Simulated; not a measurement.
# Simulated STM of Be(0001)-(2x1)-Na surface alloy

Wanted: filled- and empty-state images of Be(0001)-(2x1)-Na surface alloy.

Method: plane-wave DFT, PBE, built-in PAW, in the first sound run; inputs show where later runs differ.

## Step 1: The structure

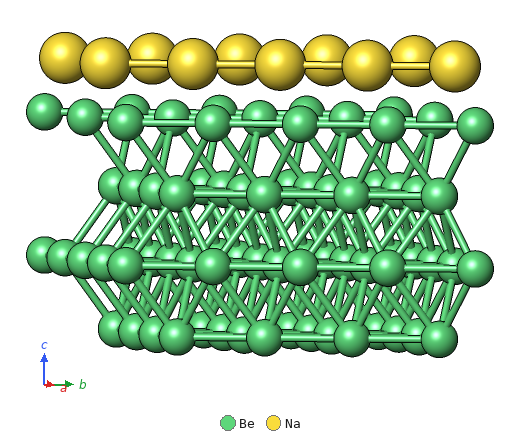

The starting structure, seen from the side, with the c axis up (beryllium green, sodium yellow). 2×4×1 cells are drawn. Some periodic images of atoms are drawn too.

The cell holds 8 atoms: 7 Be and 1 Na. Its edges and angles: a = 4.580 Å, b = 2.290 Å, c = 23.803 Å, α = 90.0°, β = 90.0°, γ = 60.0°. Vacuum lies along c.

Coordinates:

```cif
data_structure
_symmetry_space_group_name_H-M 'P 1'
_symmetry_Int_Tables_number 1
_cell_length_a 4.5800
_cell_length_b 2.2900
_cell_length_c 23.8026
_cell_angle_alpha 90.000
_cell_angle_beta 90.000
_cell_angle_gamma 60.000
_cell_volume 216.20
loop_
_atom_site_label
_atom_site_type_symbol
_atom_site_fract_x
_atom_site_fract_y
_atom_site_fract_z
_atom_site_occupancy
Be1 Be 0.33333 0.66667 0.35710 1
Be2 Be 0.83333 0.66667 0.35710 1
Be3 Be 0.00000 0.00000 0.43248 1
Be4 Be 0.50000 0.00000 0.43248 1
Be5 Be 0.33333 0.66667 0.50786 1
Be6 Be 0.83333 0.66667 0.50786 1
Be7 Be 0.00000 0.00000 0.58324 1
Na8 Na 0.50000 0.00000 0.64290 1
```

## Step 2: Relaxation

The structure is relaxed first, because levels and dipoles at a surface follow the positions of the outer atoms.

Input file input.yaml:

```yaml
crystal:
  lattice:
    - [4.58, 0.0, 0.0]
    - [1.145, 1.9831981747, 0.0]
    - [0.0, 0.0, 23.802645]
  atoms:
    - { symbol: Be, position: [0.33333333, 0.66666667, 0.3571031707] }
    - { symbol: Be, position: [0.83333333, 0.66666667, 0.3571031707] }
    - { symbol: Be, position: [0.0, 0.0, 0.4324819784] }
    - { symbol: Be, position: [0.5, 0.0, 0.4324819784] }
    - { symbol: Be, position: [0.33333333, 0.66666667, 0.5078607861] }
    - { symbol: Be, position: [0.83333333, 0.66666667, 0.5078607861] }
    - { symbol: Be, position: [0.0, 0.0, 0.5832395938] }
    - { symbol: Na, position: [0.5, 0.0, 0.6428968293] }
kpoints:
  mp_grid: { grid: [7, 14, 1] }
hamiltonian:
  xc: pbe
scf:
  occupations: { method: fermi_dirac, width: 0.1 }
  convergence: { dr2_threshold: 1.0e-08 }
efield:
  axis: 3
  dipole_correction: true
  ramp_position: 0.97
  ramp_width: 0.06
relax:
  f_tol: 0.015
  max_steps: 90
  constraints: [{ sites: [0, 1, 2, 3] }]
output:
  write_potential: true
  write_density: true
  volumetric_format: npy
```

Run with:

```
dft run input.yaml --threads 2 --pin off --max-ram 3072MiB --backend cpu --events-out ev --progress --plain --runs-dir out
```

Numbers of over 12 decimals in the logs are rounded to 6 here.

What it wrote:

```text
Engine: dft, aarch64-unknown-linux-gnu
Pseudopotentials: kind: paw
Pseudopotential: Be, paw, valence charge 2, recommended cutoff 420 eV (normal), Be.paw
Pseudopotential: Na, paw, valence charge 9, recommended cutoff 420 eV (normal), Na.paw
Functional definition: PBE
  parameter kappa = 0.804
  parameter beta = 0.066725
  exchange = pbe_x(kappa = kappa, mu = beta*pi^2/3)
  correlation = pbe_c(beta = beta)
Crystal: 8 atoms, lattice volume = 216.201 Å³
Basis set: ecut = 420 eV, 4201 PW (Γ), exchange–correlation on 64×32×320 points (8 copies of the dense FFT grid, shifted against one another)
Bands: 20, of which v1, the nominal top of the filled ones, is band 12 counted from 1 (11 counted from 0)
Symmetry: 2 space group operations
Space group: Pm (ITA 6), of the structure as read, at distance tolerance 6.0e-5 Å
k-points: 32 of 98 (time reversal used)
Non-local potential: Be, projectors of the file, l = 0: 2, l = 1: 2, l = 2: 1
Non-local potential: Na, projectors of the file, l = 0: 3, l = 1: 2, l = 2: 1
PAW form: soft (Blöchl's): semilocal exchange-correlation on the pseudo side does not see the compensation charge
PAW one-centre angular grid: Be, 110 points (default); XC on 64 Gauss nodes
PAW one-centre angular grid: Na, 110 points (default); XC on 64 Gauss nodes
Initial density: superposition of atomic densities (neutral atoms: chi_scale 0, normalization atom), corrected by the library's trained network
Initial wavefunctions: pseudopotential atomic-orbital guess
Functional: x = pbe(κ = 0.804, μ = 0.219515), c = pbe(β = 0.066725)
SCF iter   1: F=—  HF=-2132.728711 eV  |F-HF|=—  |Δ(HF+E_count)|=         —  Δρ=3.92e-3  dr2=8.48e-1  ethr=1.77e-3  p=0.157 e·Å  D=1.31e-1 V/Å  ΔV_dip=-3.12 eV  dr2_dipole=2.72e-1  V_vac-E_F(+/−)=2.10/5.22 eV  ⟨swp⟩=11.9  Hψ=5963  notcnv=0  defer=5
efield: sawtooth ramp at fractional position 0.9700 (set: `efield.ramp_position`, or a place that a band, a saddle search or an elastic batch's reference lends), width 0.0600; the density the first Hamiltonian is built on has a dipole p = 0.157 e·Å; the dipole correction subtracts the counter field D = 1.31e-1 V/Å, which shifts the + side's vacuum level by -3.12 eV against the − side's; the planar-averaged density in the ramp window peaks in size at 3.4e-5 e/Å³
preconditioner: auto → LDOS  [metal: Δε(μ)=0.028 eV  Ē_g=7.308 eV  σ=0.100 eV  W_gap=0.07  n_scr=28 (ndim 8)  ℏωp=9.8 eV  f_vac=0.527  D(μ)=1.84/eV (n_scr^D=8)  β→1.0]
SCF iter   2: F=—  HF=-2132.694836 eV  |F-HF|=—  |Δ(HF+E_count)|=   3.39e-2  Δρ=1.88e-3  dr2=4.49e-2  ethr=1.77e-3  p=0.151 e·Å  D=1.27e-1 V/Å  ΔV_dip=-3.01 eV  dr2_dipole=4.29e-4  V_vac-E_F(+/−)=2.25/5.26 eV  ⟨swp⟩=2.1  Hψ=1092  notcnv=0  defer=43
SCF iter   3: F=—  HF=-2132.689390 eV  |F-HF|=—  |Δ(HF+E_count)|=   5.45e-3  Δρ=5.09e-4  dr2=5.45e-3  ethr=1.95e-4  p=0.151 e·Å  D=1.27e-1 V/Å  ΔV_dip=-3.01 eV  dr2_dipole=1.07e-3  V_vac-E_F(+/−)=2.25/5.26 eV  ⟨swp⟩=2.4  Hψ=936  notcnv=0  defer=44
SCF iter   4: F=—  HF=-2132.689080 eV  |F-HF|=—  |Δ(HF+E_count)|=   3.10e-4  Δρ=1.05e-4  dr2=3.14e-4  ethr=2.37e-5  p=0.150 e·Å  D=1.26e-1 V/Å  ΔV_dip=-2.99 eV  dr2_dipole=7.26e-5  V_vac-E_F(+/−)=2.28/5.27 eV  ⟨swp⟩=1.9  Hψ=732  notcnv=0  defer=44
SCF iter   5: F=—  HF=-2132.689107 eV  |F-HF|=—  |Δ(HF+E_count)|=   2.70e-5  Δρ=3.93e-5  dr2=1.83e-5  ethr=1.37e-6  p=0.149 e·Å  D=1.25e-1 V/Å  ΔV_dip=-2.97 eV  dr2_dipole=6.71e-7  V_vac-E_F(+/−)=2.30/5.27 eV  ⟨swp⟩=2.0  Hψ=763  notcnv=0  defer=44
SCF iter   6: F=—  HF=-2132.689212 eV  |F-HF|=—  |Δ(HF+E_count)|=   1.05e-4  Δρ=1.45e-5  dr2=2.25e-6  ethr=7.95e-8  p=0.149 e·Å  D=1.24e-1 V/Å  ΔV_dip=-2.96 eV  dr2_dipole=2.66e-7  V_vac-E_F(+/−)=2.30/5.27 eV  ⟨swp⟩=2.2  Hψ=844  notcnv=0  defer=44
SCF iter   7: F=—  HF=-2132.689216 eV  |F-HF|=—  |Δ(HF+E_count)|=   4.34e-6  Δρ=5.41e-6  dr2=1.55e-7  ethr=9.79e-9  p=0.149 e·Å  D=1.24e-1 V/Å  ΔV_dip=-2.96 eV  dr2_dipole=7.94e-9  V_vac-E_F(+/−)=2.31/5.27 eV  ⟨swp⟩=2.4  Hψ=1009  notcnv=0  defer=43
SCF iter   8: F=-2132.689216 eV  HF=-2132.689216 eV  |F-HF|=1.93e-8  |Δ(HF+E_count)|=   1.06e-7  Δρ=1.59e-6  dr2=7.97e-9  ethr=4.35e-11  p=0.149 e·Å  D=1.24e-1 V/Å  ΔV_dip=-2.96 eV  dr2_dipole=1.40e-10  V_vac-E_F(+/−)=2.31/5.27 eV  ⟨swp⟩=8.2  Hψ=4369  notcnv=0
SCF 1 converged in 8 iterations: F = -2132.689216 eV  dr2 = 7.97e-9
  greatest PAW one-centre occupation: 1.000 electrons in one spin orbital (limit 2), on the Na atom at site 7 (counted from 0), in its partial waves of l = 1
relax step   1: F+E_penalty+E_count = -2132.68921641 eV  Δ(F+E_penalty+E_count) = +0.000e0 eV  max|allowed force component| = 5.533e-1 eV/Å  Δτ_max = 0.0000 Å  (8 SCF iters, accepted)
Initial density: handed on by an earlier stage of this run
Initial wavefunctions: those handed on with the density
iter 1 solved again at ethr=5.44e-4 eV; its pass at ethr=3.10e-3 eV (dr2=1.25e-1 eV) is discarded
SCF iter   1: F=—  HF=-2132.803895 eV  |F-HF|=—  |Δ(HF+E_count)|=         —  Δρ=3.10e-3  dr2=1.23e-1  ethr=5.44e-4  p=0.149 e·Å  D=1.24e-1 V/Å  ΔV_dip=-2.96 eV  dr2_dipole=2.25e-2  V_vac-E_F(+/−)=2.32/5.28 eV  ⟨swp⟩=1.2  Hψ=3682  notcnv=0  defer=41
efield: sawtooth ramp at fractional position 0.9700 (set: `efield.ramp_position`, or a place that a band, a saddle search or an elastic batch's reference lends), width 0.0600; the density the first Hamiltonian is built on has a dipole p = 0.149 e·Å; the dipole correction subtracts the counter field D = 1.24e-1 V/Å, which shifts the + side's vacuum level by -2.96 eV against the − side's; the planar-averaged density in the ramp window peaks in size at 8.0e-6 e/Å³
preconditioner: auto → LDOS  [metal: Δε(μ)=0.059 eV  Ē_g=7.232 eV  σ=0.100 eV  W_gap=0.15  n_scr=28 (ndim 8)  ℏωp=9.8 eV  f_vac=0.522  D(μ)=2.15/eV (n_scr^D=10)  β→1.0]
SCF iter   2: F=—  HF=-2132.784422 eV  |F-HF|=—  |Δ(HF+E_count)|=   1.95e-2  Δρ=1.35e-3  dr2=2.01e-2  ethr=5.36e-4  p=0.139 e·Å  D=1.17e-1 V/Å  ΔV_dip=-2.78 eV  dr2_dipole=6.88e-3  V_vac-E_F(+/−)=2.50/5.28 eV  ⟨swp⟩=2.2  Hψ=970  notcnv=0  defer=41
SCF iter   3: F=—  HF=-2132.783134 eV  |F-HF|=—  |Δ(HF+E_count)|=   1.29e-3  Δρ=5.35e-4  dr2=2.89e-3  ethr=8.76e-5  p=0.136 e·Å  D=1.13e-1 V/Å  ΔV_dip=-2.70 eV  dr2_dipole=1.06e-3  V_vac-E_F(+/−)=2.57/5.27 eV  ⟨swp⟩=2.1  Hψ=933  notcnv=0  defer=41
SCF iter   4: F=—  HF=-2132.782724 eV  |F-HF|=—  |Δ(HF+E_count)|=   4.10e-4  Δρ=1.28e-4  dr2=2.03e-4  ethr=1.25e-5  p=0.133 e·Å  D=1.11e-1 V/Å  ΔV_dip=-2.65 eV  dr2_dipole=1.05e-4  V_vac-E_F(+/−)=2.62/5.27 eV  ⟨swp⟩=2.1  Hψ=832  notcnv=0  defer=41
[...]
SCF iter   7: F=—  HF=-2132.840022 eV  |F-HF|=—  |Δ(HF+E_count)|=   9.98e-7  Δρ=6.04e-6  dr2=3.34e-7  ethr=6.18e-9  p=0.127 e·Å  D=1.07e-1 V/Å  ΔV_dip=-2.54 eV  dr2_dipole=7.59e-10  V_vac-E_F(+/−)=2.73/5.27 eV  ⟨swp⟩=2.4  Hψ=886  notcnv=0  defer=43
SCF iter   8: F=—  HF=-2132.840022 eV  |F-HF|=—  |Δ(HF+E_count)|=   1.50e-7  Δρ=2.42e-6  dr2=6.38e-8  ethr=1.45e-9  p=0.127 e·Å  D=1.07e-1 V/Å  ΔV_dip=-2.54 eV  dr2_dipole=5.37e-11  V_vac-E_F(+/−)=2.73/5.27 eV  ⟨swp⟩=2.2  Hψ=812  notcnv=0  defer=43
SCF iter   9: F=-2132.840022 eV  HF=-2132.840022 eV  |F-HF|=4.86e-9  |Δ(HF+E_count)|=   2.71e-8  Δρ=8.92e-7  dr2=7.19e-9  ethr=4.35e-11  p=0.127 e·Å  D=1.07e-1 V/Å  ΔV_dip=-2.54 eV  dr2_dipole=3.54e-11  V_vac-E_F(+/−)=2.73/5.27 eV  ⟨swp⟩=8.2  Hψ=4127  notcnv=0
SCF 3 converged in 9 iterations: F = -2132.840022 eV  dr2 = 7.19e-9
relax step   3: F+E_penalty+E_count = -2132.84002200 eV  Δ(F+E_penalty+E_count) = -5.715e-2 eV  max|allowed force component| = 1.677e-1 eV/Å  Δτ_max = 0.2000 Å  (9 SCF iters, accepted)
[...]
relax step   4: F+E_penalty+E_count = -2132.87599560 eV  Δ(F+E_penalty+E_count) = -3.597e-2 eV  max|allowed force component| = 7.727e-2 eV/Å  Δτ_max = 0.1940 Å  (10 SCF iters, accepted)
[...]
relax step   5: F+E_penalty+E_count = -2132.88293080 eV  Δ(F+E_penalty+E_count) = -6.935e-3 eV  max|allowed force component| = 8.357e-2 eV/Å  Δτ_max = 0.2000 Å  (8 SCF iters, accepted)
SCF iter   1: F=—  HF=-2132.885085 eV  |F-HF|=—  |Δ(HF+E_count)|=         —  Δρ=6.71e-4  dr2=4.27e-3  ethr=6.20e-5  p=0.120 e·Å  D=1.00e-1 V/Å  ΔV_dip=-2.38 eV  dr2_dipole=3.49e-4  V_vac-E_F(+/−)=2.89/5.27 eV  ⟨swp⟩=3.2  Hψ=2044  notcnv=0  defer=42
efield: sawtooth ramp at fractional position 0.9700 (set: `efield.ramp_position`, or a place that a band, a saddle search or an elastic batch's reference lends), width 0.0600; the density the first Hamiltonian is built on has a dipole p = 0.120 e·Å; the dipole correction subtracts the counter field D = 1.00e-1 V/Å, which shifts the + side's vacuum level by -2.38 eV against the − side's; the planar-averaged density in the ramp window peaks in size at 1.0e-5 e/Å³
preconditioner: auto → LDOS  [metal: Δε(μ)=0.011 eV  Ē_g=7.285 eV  σ=0.100 eV  W_gap=0.03  n_scr=28 (ndim 8)  ℏωp=9.8 eV  f_vac=0.511  D(μ)=1.98/eV (n_scr^D=8)  β→1.0]
SCF iter   2: F=—  HF=-2132.884906 eV  |F-HF|=—  |Δ(HF+E_count)|=   1.79e-4  Δρ=4.82e-4  dr2=2.73e-3  ethr=1.86e-5  p=0.120 e·Å  D=1.00e-1 V/Å  ΔV_dip=-2.38 eV  dr2_dipole=2.69e-4  V_vac-E_F(+/−)=2.89/5.27 eV  ⟨swp⟩=2.0  Hψ=1105  notcnv=0  defer=42
SCF iter   3: F=—  HF=-2132.884415 eV  |F-HF|=—  |Δ(HF+E_count)|=   4.91e-4  Δρ=6.57e-5  dr2=3.69e-5  ethr=1.19e-5  p=0.120 e·Å  D=1.00e-1 V/Å  ΔV_dip=-2.38 eV  dr2_dipole=1.29e-5  V_vac-E_F(+/−)=2.89/5.27 eV  ⟨swp⟩=2.1  Hψ=730  notcnv=0  defer=42
SCF iter   4: F=—  HF=-2132.884656 eV  |F-HF|=—  |Δ(HF+E_count)|=   2.41e-4  Δρ=2.48e-5  dr2=3.98e-6  ethr=1.60e-7  p=0.119 e·Å  D=1.00e-1 V/Å  ΔV_dip=-2.38 eV  dr2_dipole=2.18e-6  V_vac-E_F(+/−)=2.89/5.27 eV  ⟨swp⟩=2.1  Hψ=855  notcnv=0  defer=42
SCF iter   5: F=—  HF=-2132.884663 eV  |F-HF|=—  |Δ(HF+E_count)|=   6.23e-6  Δρ=5.37e-6  dr2=1.50e-7  ethr=1.73e-8  p=0.119 e·Å  D=9.99e-2 V/Å  ΔV_dip=-2.38 eV  dr2_dipole=1.64e-9  V_vac-E_F(+/−)=2.89/5.27 eV  ⟨swp⟩=2.4  Hψ=824  notcnv=0  defer=42
SCF iter   6: F=—  HF=-2132.884663 eV  |F-HF|=—  |Δ(HF+E_count)|=   4.61e-8  Δρ=1.84e-6  dr2=3.56e-8  ethr=6.53e-10  p=0.119 e·Å  D=9.99e-2 V/Å  ΔV_dip=-2.38 eV  dr2_dipole=2.58e-9  V_vac-E_F(+/−)=2.89/5.27 eV  ⟨swp⟩=2.4  Hψ=987  notcnv=0  defer=42
SCF iter   7: F=-2132.884663 eV  HF=-2132.884663 eV  |F-HF|=7.54e-10  |Δ(HF+E_count)|=   1.61e-8  Δρ=9.23e-7  dr2=5.72e-9  ethr=4.35e-11  p=0.119 e·Å  D=9.99e-2 V/Å  ΔV_dip=-2.38 eV  dr2_dipole=3.38e-10  V_vac-E_F(+/−)=2.89/5.27 eV  ⟨swp⟩=9.8  Hψ=3649  notcnv=0
SCF 6 converged in 7 iterations: F = -2132.884663 eV  dr2 = 5.72e-9
relax step   6: F+E_penalty+E_count = -2132.88466263 eV  Δ(F+E_penalty+E_count) = -1.732e-3 eV  max|allowed force component| = 8.949e-3 eV/Å  Δτ_max = 0.0263 Å  (7 SCF iters, accepted)
NSCF: frozen V_eff on 32 k-points
the band table was solved once a step of the walk had ended and its energy, with any forces and stress, was formed, with the checks that follow a solve (5209 applications of the Hamiltonian). They found nothing against the state; the energy, forces and stress were not computed again (output.eigenvalues in the input reference)
WARN: The output density's exchange-correlation potential varies sharply where the density is thin. Do not read a vacuum level from v_tot or v_xc, or from such a field of the output density. On a cell that repeats whose density bears no net charge and no dipole along the vacuum's axis use v_es (v_loc + v_h of the components); under efield.dipole_correction with no amplitude use v_es + v_field, which holds any externa [...]
SCF converged after 7 iterations
Free energy (F): -2132.884663 eV
Harris-Foulkes:  -2132.884663 eV  (|F-HF|=7.54e-10)
Internal energy: -2132.822178 eV  (E = F + TS)
E sigma→0 (E₀):  -2132.853420 eV
Entropy (-TS):   -0.062485 eV (-7.811 meV/atom)
Fermi energy:    -0.080942 eV
Dipole field:    D = 0.099900 V/Å  (p = 0.119360 e·Å, saw-weighted, corrected)
Work function:   Φ+ = 2.8899 eV   Φ− = 5.2679 eV
Levels:          The Fermi level and band energies are counted from a zero that moves with the ramp; work functions are not
--- Per-component energies (eV) ---
  E_band       = -321.791584
  E_kinetic    = 256.169481
  E_local      = -8909.111561  (includes V_loc(G=0)·N_el)
  E_nonlocal   = 147.015322
  E_hartree    = 4212.109074
  E_xc         = -172.141621
  E_vxc        = -188.798176  (∫ρ·V_xc dr)
  E_paw        = -679.825272  (= ΣΔE_a)
  E_vpaw       = -49.481553  (= ΣTr[D̂ρ^β])
  E_aug_tail   = -0.000029  (compensation charges beyond the density's cutoff)
  E_efield     = 0.005962  (sawtooth field / dipole correction)
  E_vefield    = -1.805036  (∫n·V_field dr)
  E_ewald      = 3012.956467
  E_smearing   = -0.062485  (= −TS)
  E_closure    = -0.000000  (closes the sum)
  Σ components = -2132.884663   (vs F -2132.884663, Δ=0.00e0)
--- Forces (eV/Å), atoms counted from 1 ---
  atom   1  Be     0.00642622    -0.00371018    -0.00946177
  atom   2  Be     0.02714700    -0.01567333    -0.19817328
  atom   3  Be     0.10860799    -0.06270485    -0.01619736
  atom   4  Be    -0.15367364     0.08872352     0.22547024
  atom   5  Be     0.00655764    -0.00378606    -0.00372443
  atom   6  Be     0.00258764    -0.00149398     0.00894867
  atom   7  Be     0.00161641    -0.00093324    -0.00519305
  atom   8  Na     0.00071706    -0.00041399    -0.00168624
  max |Σ_I F_I| component: 1.72e-5 eV/Å
--- Band table (eV; the first three rows and the last of 32) ---
  k-point 0: bands = [... 8 lower, -3.5173, -2.7624, -2.4125, -1.9741, -0.3078, 1.2915, 2.0279, 2.4410, ... 4 higher]
  k-point 1: bands = [... 8 lower, -3.3558, -2.7383, -2.2230, -1.6605, -0.1367, 1.1552, 2.2107, 2.6266, ... 4 higher]
  k-point 2: bands = [... 8 lower, -2.9265, -2.7758, -1.6796, -0.9913, 0.3614, 1.0916, 2.8310, 3.1732, ... 4 higher]
  k-point 31: bands = [... 8 lower, -4.3499, -3.6061, -2.0484, -0.9563, -0.2915, 0.5470, 2.0120, 2.4431, ... 4 higher]
--- Relaxed structure (6 steps of the walk, 6 accepted, 0 SCFs on fresh bases) ---
  F+E_penalty+E_count = -2132.88466263 eV   max|allowed force component| = 8.949e-3 eV/Å
  atoms:
    - { symbol: Be, position: [0.333333, 0.66666667, 0.357103] }
    - { symbol: Be, position: [0.833333, 0.66666667, 0.357103] }
    - { symbol: Be, position: [0.0, 0.0, 0.432482] }
    - { symbol: Be, position: [0.5, 0, 0.432482] }
    - { symbol: Be, position: [0.338043, 0.661957, 0.512952] }
    - { symbol: Be, position: [0.838231, 0.661769, 0.506472] }
    - { symbol: Be, position: [-0.151947, 0.151947, 0.580639] }
    - { symbol: Na, position: [0.347642, 0.152358, 0.656182] }
```

Elapsed: 81 s, on 2 threads of Arm Neoverse N1, shared host; peak memory 0.46 GiB.

Relaxation path:

```
step  energy less that of the first step (eV)  largest force component (eV/Å)
   1                                   0.0000                          0.5533
   2                                  -0.0937                          0.2264
   3                                  -0.1508                          0.1677
   4                                  -0.1868                          0.0773
   5                                  -0.1937                          0.0836
   6                                  -0.1954                          0.0089
```

Forces are held to the 2 operations that the run works with; a distortion that breaks them can't arise in this run.

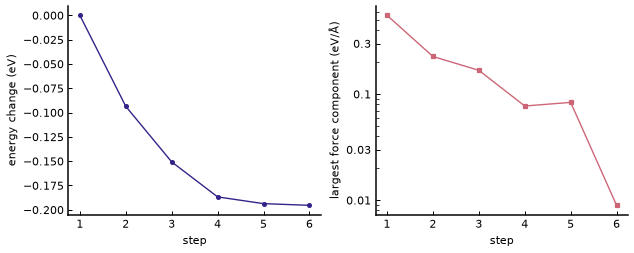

Energy and largest force along the relaxation.

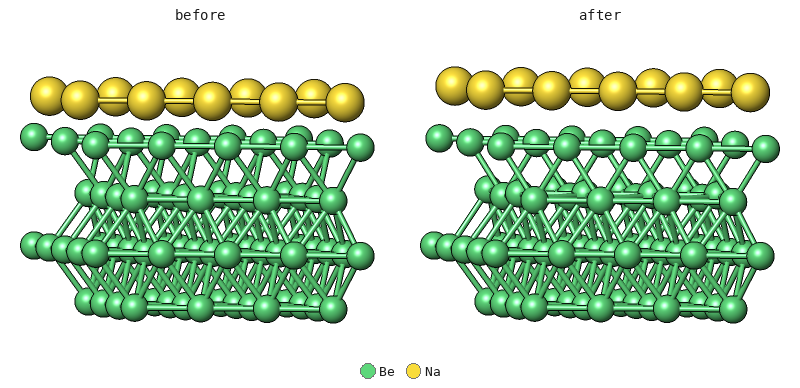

The structure before and after the relaxation, drawn at the same scale.

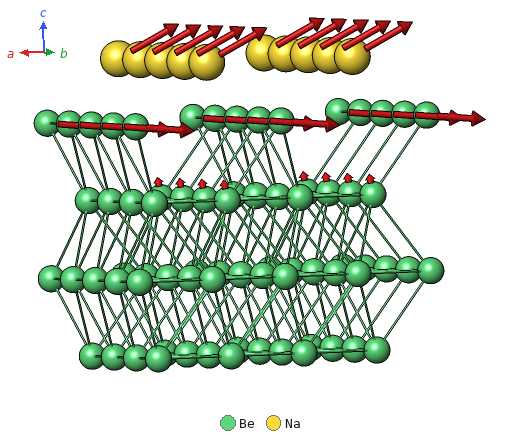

Displacements in the relaxation, exaggerated; the longest in the cell stands for 0.68 Å. 2×4×1 cells are drawn. Some periodic images of atoms are drawn too.

The atoms that moved most (Å):

```
atom      dx      dy      dz  length
 Na8  -0.523   0.302   0.316   0.682
 Be7  -0.522   0.301  -0.062   0.606
 Be5   0.016  -0.009   0.121   0.123
 Be6   0.017  -0.010  -0.033   0.038
```

Numbers from this step:

- energy at zero smearing: -2132.8534 eV
- work function, upper face: 2.890 eV
- work function, lower face: 5.268 eV
- dipole along the normal: 0.1194 e·Å
- step between the vacuum levels: -2.378 eV

The relaxation took 6 steps and lowered the energy by 0.20 eV; the largest force on the free atoms ends at 0.0089 eV/Å.

The work function of the upper face is 2.89 eV.

[end of part 1 of 3]

[Logs are printed without paths, hosts, clocks, repeated set-up lines and the standing remarks that a program may print on its own settings, such as how far it seeks lower states.]

[Hosts, paths, dates, database ids (printed as entryN), source tags and the programs' standing remarks are cut or masked in the printed files.]
